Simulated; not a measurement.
CH3OSi (doublet)

The calculation's input:

```
crystal:
  periodic: [false, false, false]
  atoms:
    - {symbol: C, position_ang: [-1.700244, 0.720079, -0.709677]}
    - {symbol: O, position_ang: [-0.824229, -2.116667, -0.779832]}
    - {symbol: Si, position_ang: [-0.655657, -0.688912, -0.234214]}
    - {symbol: H, position_ang: [-1.556491, 1.724373, -0.304716]}
    - {symbol: H, position_ang: [-2.516391, 0.606059, -1.425277]}
    - {symbol: H, position_ang: [0.388192, -0.294398, 0.751548]}
basis:
  gaussian: {orbitals: def2-TZVPD}
magnetization: {spin_polarized: true, initial_magnetization: 1}
hamiltonian: {xc: {name: PBE0}}
output: {forces: true, orbitals: {seedname: orbitals}}
```

Launched as:

```sh
dft run input.yaml --threads 1 --pin off --max-ram 2610MiB --events-out events.jsonl --progress --plain --runs-dir runs
```

Geometry: PBE0-D3(BJ)/pcseg-1.

Method: isolated molecule in a Gaussian basis; Kohn-Sham density functional theory, functional PBE0.

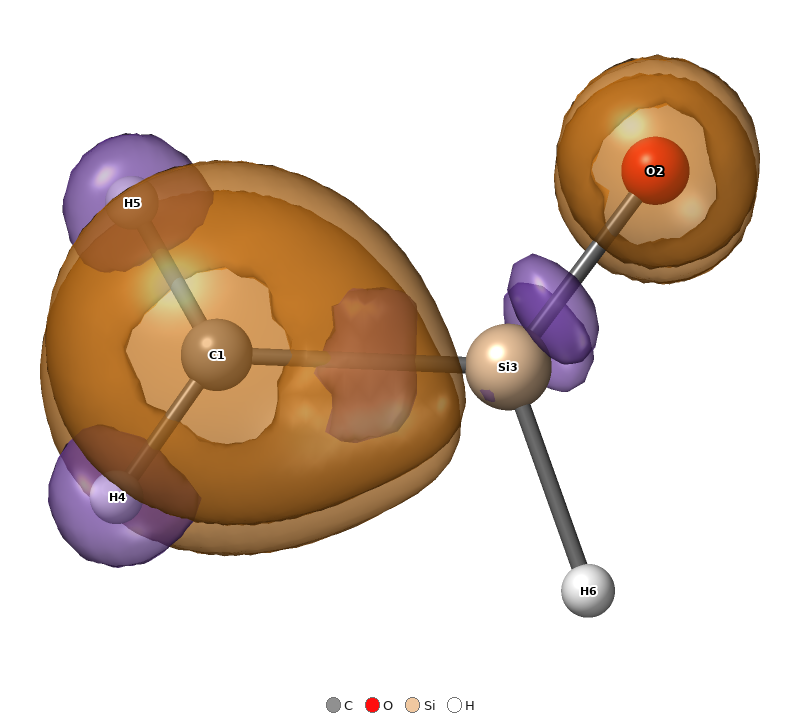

Figure 1. Isosurfaces of the spin density at +0.015 (orange) and −0.015 e/Å³ (purple), seen across its widest extent.

> Describe the spin distribution.

The unpaired spin (1 electron) lies mostly on C1 (about 0.7), O2 (about 0.1) and Si3 (about 0.1), in electrons by Hirshfeld's partition.

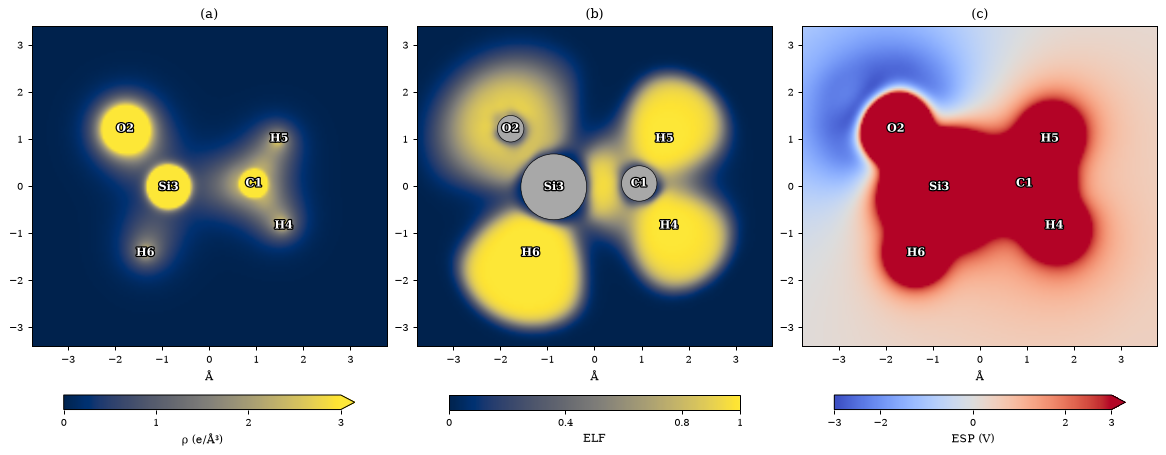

Figure 2. (a) total electron density; (b) ELF; (c) molecular electrostatic potential on the molecular plane. Grey discs cover the atomic cores in the ELF map.

> Read the bonding off the picture.

- Atoms in the plane: C, O, Si and H.
- Si–O (1.54 Å): ρ is about 1.5 e/Å³ halfway; the ELF peaks at about 0.85 between the atoms; a short, strongly polar bond.
- C–Si (1.82 Å): ρ is about 1 e/Å³ halfway; the ELF peaks at about 0.95 between the atoms: localised, covalent bonding.
- C–H (1.09 Å): ρ is about 2 e/Å³ halfway; the ELF climbs to about 1 towards the hydrogen, as it does in any bond to H; a covalent bond by its length.
- Si–H (1.49 Å): the density is about 0.83 e/Å³ at the midpoint; the ELF climbs to about 1 towards the hydrogen.
- The ELF also peaks beside O2, away from the bonds: non-bonding electrons, paired or unpaired.
- In this plane, outside the dense part of the molecule, the potential is most negative (−2.8 V) near O2.

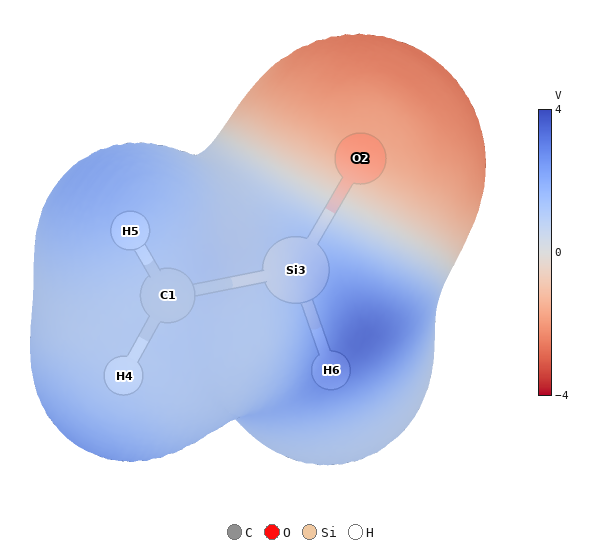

Figure 3. The electrostatic potential painted on the density surface at 0.004 e/bohr³, seen at a tilt; the colour scale runs from red (negative) to blue (positive).

> Describe the electrostatic potential map.

The most negative region (about −2.5 V) lies over O2, the most positive (about +3.4 V) over Si3. O2 is a likely acceptor of a hydrogen bond.

> What dipole moment does the calculation give?

Its dipole moment is 4.44 D.

Time and hardware: the run behind this (6 atoms in its input) took 6.9 s (wall time) on one thread of Intel Xeon Platinum 8259CL (Skylake/Cascade Lake). The host was shared, and the program was a development build.
